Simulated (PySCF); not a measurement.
C6H8NOSi (SMILES [H]/N=C\c1[c]cc([SiH2]C)o1) (doublet)

Input

```
{"job": {"kind": "epr", "basis": "pcH-1"}, "charge": 0, "multiplicity": 2}
C     -3.046140     0.287316    -0.602576
Si    -1.862546    -1.067742     0.002711
C     -0.195839    -0.282026     0.387741
C      0.227194     0.532884     1.417658
C      1.566260     0.781094     1.150691
C      1.918974     0.126457    -0.007708
C      3.177095     0.064546    -0.701587
N      4.253906     0.624048    -0.350920
O      0.819163    -0.528284    -0.470617
H     -3.144591     1.084719     0.129253
H     -4.037027    -0.118252    -0.782985
H     -2.699152     0.734783    -1.530344
H     -1.620546    -2.077806    -1.029072
H     -2.363951    -1.670324     1.243090
H     -0.366318     0.883496     2.235184
H      3.189036    -0.522954    -1.614710
H      4.177483     1.160075     0.514282
```

Run with:

```sh
OMP_NUM_THREADS=1 python probes_run.py task.json out
```

Geometry: GFN2-xTB.

Method: PySCF, UKS B3LYP, pcH-1 on C H N O Si, non-relativistic, mean-field spin-orbit, GIAO.

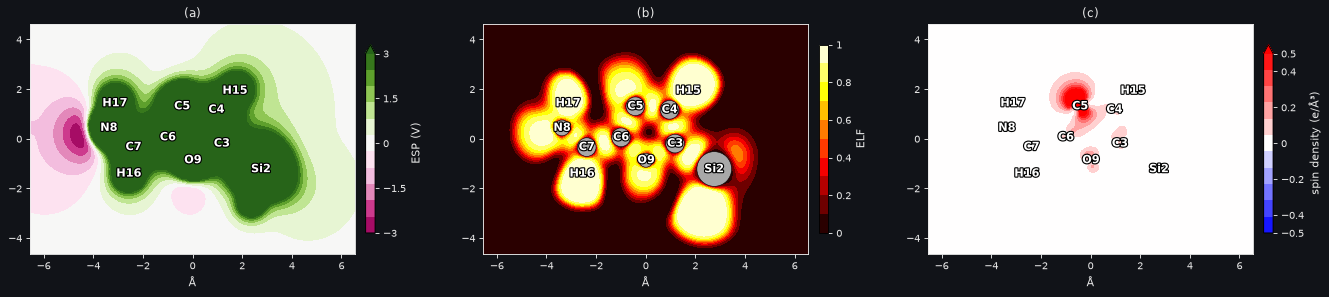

Figure 1. (a) electrostatic potential; (b) ELF; (c) spin density (α minus β) on the plane of atoms C7, N8 and H17. Grey discs cover the atomic cores in the ELF map.

### Describe what can be read from this map.

The section cuts through Si, C, N, O and H sites.
C–N (1.26 Å): the ELF peaks at about 0.90 between the atoms; a short, multiple covalent bond.
C–O (1.35 Å): the ELF peaks at about 0.90 between the atoms (a polar covalent bond).
C–C (1.38 Å): the ELF peaks at about 0.95 between the atoms, as expected for localised, covalent bonding.
C–Si (1.88 Å): the ELF peaks at about 1 between the atoms; a covalent bond.
N–H (1.02 Å): the ELF climbs to about 1 towards the hydrogen, as it does in any bond to H; a covalent bond by its length.
The ELF also peaks beside O9, N8 and C5, away from the bonds: non-bonding electrons, paired or unpaired.
The unpaired spin (1 electron) lies mostly on C5 (about 0.8), in electrons by Hirshfeld's partition.
In this plane, outside the dense part of the molecule, the potential is most negative (−2.9 V) near N8.

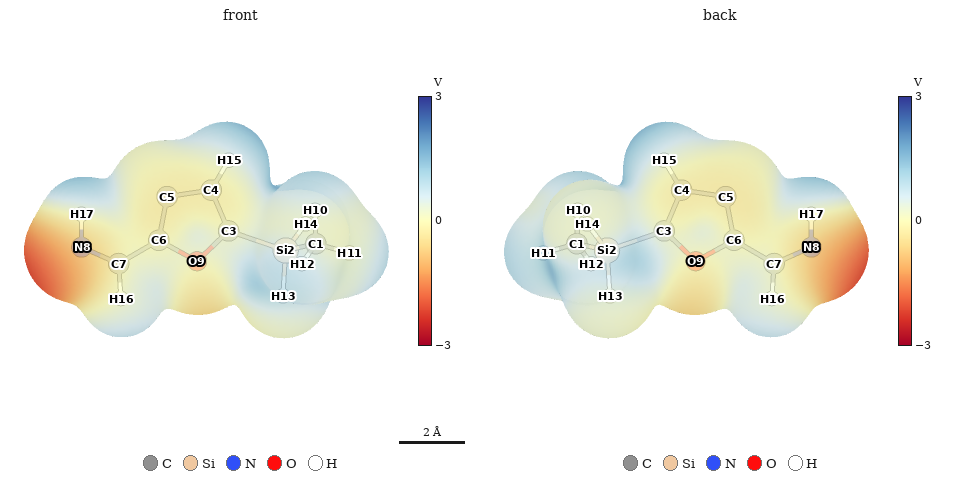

Figure 2. The molecular electrostatic potential painted on the density surface at 0.002 e/bohr³, seen from the front and from behind; red is negative and blue positive.

### Where is the surface potential most negative and most positive?

The most negative region (about −2.0 V) lies over N8, the most positive (about +1.6 V) over Si2. N8 is a likely acceptor of a hydrogen bond.

The PySCF run behind this (17 atoms in its input) took 2.9 min on one thread of AMD EPYC, with a peak memory of 1.2 GiB. The host was shared with other jobs, which can slow a run.
